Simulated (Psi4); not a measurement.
# UPBE/cc-pVTZ run of PH2 (SMILES [PH2])

Aim: the vertical doublet–quartet gap of PH2 at UPBE/cc-pVTZ, from 2 runs. 

Program for the calculation: Psi4 1.11.

1 further run of the same task is left out (set aside as unsound or not needed).

### Step 1. The system as given

The species is PH2 (3 atoms), meant as a doublet with charge 0. SMILES: `[PH2]`. Geometry: relaxed at PBE0-D4/def2-TZVP.

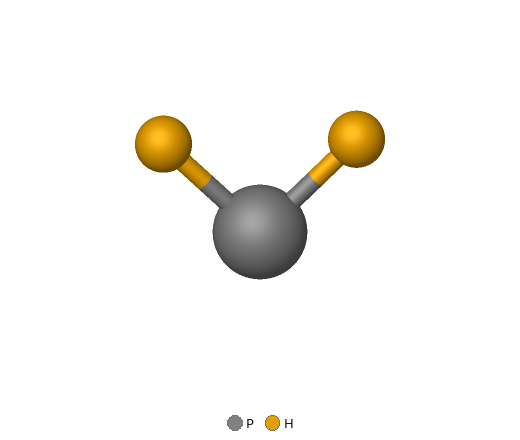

The structure, seen from a chosen angle (phosphorus grey, hydrogen amber).

### Step 2. Energy and gradient at UPBE/cc-pVTZ

File job.in:

```
memory 1600 mb

molecule system {
  0 2
  P      0.525730    -0.309370     0.258210
  H      0.114640     1.051490     0.176750
  H     -0.640370    -0.742120    -0.434970
  symmetry c1
  no_reorient
  no_com
}

set basis cc-pVTZ
set reference uks
set puream true
set e_convergence 1e-09
set d_convergence 1e-08
set scf_type pk
set dft_radial_points 99
set dft_spherical_points 590
set maxiter 100

E, wfn = gradient("pbe", return_wfn=True)
```

On the command line:

```console
psi4 -n 1 job.in job.out
```

job.out:

```text
[...]
  Running in c1 symmetry.
[...]
  Nuclear repulsion =   11.408385682516982
[...]
  Multiplicity = 2
[...]
  Nalpha       = 9
  Nbeta        = 8
[...]
    Number of basis functions: 62
[...]
   @UKS iter   1:  -342.29985614698717   -2.19231e-01   5.24165e-03 DIIS/ADIIS
[...]
   @UKS iter  10:  -342.35173838383372   -1.30740e-12   2.58869e-09 DIIS
[...]
   @S^2 Observed:                7.551178466E-01
[...]
    Orbital Energies [Eh]
    ---------------------
    Alpha Occupied:
       1A    -76.345893     2A     -6.323617     3A     -4.545536
       4A     -4.539860     5A     -4.536440     6A     -0.578572
       7A     -0.348583     8A     -0.276536     9A     -0.220395
    Alpha Virtual:
      10A     -0.006023    11A      0.010256    12A      0.153268
      13A      0.167360    14A      0.211555    15A      0.212876
      16A      0.219136    17A      0.238472    18A      0.247653
      19A      0.324481    20A      0.380116    21A      0.468380
      22A      0.540250    23A      0.729054    24A      0.767658
      25A      0.794991    26A      0.843415    27A      1.000045
[...]
  @UKS Final Energy:  -342.35173838383372
   => Energetics <=
    Nuclear Repulsion Energy =             11.4083856825169825
    One-Electron Energy =                -495.5561602907708902
    Two-Electron Energy =                 165.5414633753542830
    DFT Exchange-Correlation Energy =     -23.7454271509341304
    Empirical Dispersion Energy =           0.0000000000000000
    VV10 Nonlocal Energy =                  0.0000000000000000
    Total Energy =                       -342.3517383838337196
[...]
 Multipole Moments:
 ------------------------------------------------------------------------------------
     Multipole            Electronic (a.u.)      Nuclear  (a.u.)        Total (a.u.)
 ------------------------------------------------------------------------------------
 L = 1.  Multiply by 2.5417464519 to convert [e a0] to [Debye]
 Dipole X            :        -14.1029427           13.9088000           -0.1941427
 Dipole Y            :          8.2989878           -8.1847440            0.1142438
 Dipole Z            :         -6.9265814            6.8312277           -0.0953537
 Magnitude           :                                                    0.2446127
[...]
  -Total Gradient:
     Atom            X                  Y                   Z
    ------   -----------------  -----------------  -----------------
       1       -0.006573955250     0.003867314879    -0.003228938340
       2        0.001971451206    -0.005057702233     0.000548732759
       3        0.004602575403     0.001190345508     0.002680240646
[...]
```

Wall time 14 s (1 thread of Intel Xeon at 2.70GHz, shared host); peak memory 0.73 GiB.

### Step 3. The quartet: a single-point energy at UPBE/cc-pVTZ

File h2p.py:

```python
import psi4

psi4.set_memory('1600 MB')
psi4.set_num_threads(1)
psi4.core.set_output_file('run.log', False)

m = psi4.geometry("""
0 4
P
H 1 1.423928
H 1 1.423924 2 91.49995
units angstrom
symmetry c1
no_reorient
no_com
""")

psi4.set_options({
    'basis': 'cc-pVTZ',
    'reference': 'uks',
    'puream': True,
    'e_convergence': 1e-09,
    'd_convergence': 1e-08,
    'scf_type': 'pk',
    'dft_radial_points': 99,
    'dft_spherical_points': 590,
    'maxiter': 100,
})

E, wfn = psi4.energy('pbe', return_wfn=True)
psi4.oeprop(wfn, 'QUADRUPOLE', 'MAYER_INDICES', 'LOWDIN_CHARGES', title='PBE')
print(f'pbe energy: {E:.10f} Eh')
```

On the command line:

```console
python h2p.py
```

run.log:

```text
[...]
  Running in c1 symmetry.
[...]
  Nuclear repulsion =   11.408386295415529
[...]
  Multiplicity = 4
[...]
  Nalpha       = 10
  Nbeta        = 7
[...]
    Number of basis functions: 62
[...]
   @UKS iter   1:  -342.08869808683755   -8.07311e-03   4.59589e-03 ADIIS/DIIS
[...]
   @UKS iter  10:  -342.12926698985154   -1.83604e-11   5.98291e-09 DIIS
[...]
   @S^2 Observed:                3.752980598E+00
[...]
    Orbital Energies [Eh]
    ---------------------
    Alpha Occupied:
       1A    -76.405373     2A     -6.376811     3A     -4.599014
       4A     -4.598292     5A     -4.588014     6A     -0.617615
       7A     -0.373854     8A     -0.344380     9A     -0.255994
      10A     -0.055334
    Alpha Virtual:
      11A     -0.014977    12A      0.132095    13A      0.152623
      14A      0.173851    15A      0.175760    16A      0.186370
      17A      0.202206    18A      0.217347    19A      0.291600
      20A      0.357793    21A      0.434767    22A      0.499571
      23A      0.699110    24A      0.751616    25A      0.770775
[...]
  @UKS Final Energy:  -342.12926698985154
   => Energetics <=
    Nuclear Repulsion Energy =             11.4083862954155286
    One-Electron Energy =                -494.6352240410338936
    Two-Electron Energy =                 164.8541657466450374
    DFT Exchange-Correlation Energy =     -23.7565949908782308
    Empirical Dispersion Energy =           0.0000000000000000
    VV10 Nonlocal Energy =                  0.0000000000000000
    Total Energy =                       -342.1292669898515442
[...]
 Multipole Moments:
 ------------------------------------------------------------------------------------
     Multipole            Electronic (a.u.)      Nuclear  (a.u.)        Total (a.u.)
 ------------------------------------------------------------------------------------
 L = 1.  Multiply by 2.5417464519 to convert [e a0] to [Debye]
 Dipole X            :          1.3022049           -1.2929046            0.0093003
 Dipole Y            :          1.2685689           -1.2594967            0.0090722
 Dipole Z            :          0.0000000            0.0000000            0.0000000
 Magnitude           :                                                    0.0129923
 L = 2.  Multiply by 1.3450342976 to convert [e a0^2] to [Debye ang]
 Quadrupole XX       :        -19.1961329            6.9082924          -12.2878405
 Quadrupole XY       :          1.1174703           -0.5083002            0.6091701
[...]
```

The script printed:

```text
pbe energy: -342.1292669899 Eh
```

It took 10 s on 1 thread of Intel Xeon at 2.70GHz, shared host; peak memory 0.73 GiB.

### Step 4. Results

At UPBE/cc-pVTZ:

| quantity | value |
| --- | --- |
| doublet: total energy | -342.35174 Eh |
| doublet: dipole moment | 0.62 D |
| doublet: HOMO energy (highest over α and β) | -6.00 eV |
| doublet: LUMO energy (lowest over α and β) | -4.13 eV |
| doublet: ⟨S²⟩ | 0.755 |
| doublet: largest force on an atom | 0.426 eV/Å |
| quartet: total energy | -342.12927 Eh |
| quartet: dipole moment | 0.03 D |
| quartet: HOMO energy (highest over α and β) | -1.51 eV |
| quartet: ⟨S²⟩ | 3.753 |
| vertical energy of the quartet above the doublet | 6.054 eV |

In words: At this shape the quartet lies 6.05 eV (140 kcal/mol) above the doublet. The largest force (doublet) is 0.43 eV/Å: the shape isn't a stationary point for this species at this level.
